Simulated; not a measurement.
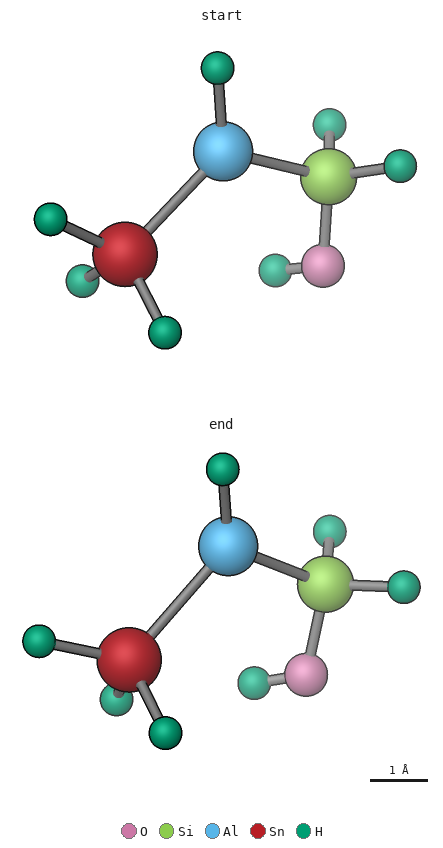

The structure of AlSnSiH7O (coarse preliminary run) before (top) and after (bottom) a relaxation, at one scale.

Style: ball-and-stick. Shown at a tilt.

The start comes from a force field.

These are results of an electronic-structure code, RKS PBE-D4/def2-SVP, not measurements. Settings: force threshold 0.03 eV/Å; at most 200 steps.

Question: Summarise the run.

Answer: An H atom moves most after the best rigid fit: 0.63 Å. Largest moves by element: H 0.63 Å, Al 0.34 Å, O 0.30 Å, Sn 0.12 Å, Si 0.09 Å. Near-neighbour distances that change, for instance: Al–Sn 2.562 → 2.675 Å, Al–Si 2.359 → 2.472 Å, H–Sn 1.827 → 1.744 Å, O–Si 1.658 → 1.700 Å. Bond angles that change, for instance: Si–Al–Sn 120.7° → 107.5°, Si–Al–H 117.9° → 128.6°, Al–Sn–H 111.3° → 119.0°. Among other motions, groups turn about Al–Sn by about 20°. After 13 geometry steps the energy has fallen by 33.2 kJ/mol. Largest force component: 2.4 eV/Å at the start, 0.025 eV/Å at the end.

Cost: the run behind this (11 atoms in its input) took 18 s of wall time on 4 threads of Arm Neoverse V2. The command was `dft run in.yaml --threads 4 --pin off --events-out ev --progress --plain --max-ram 10444MiB`. The host was shared with other jobs. The program was a development build.
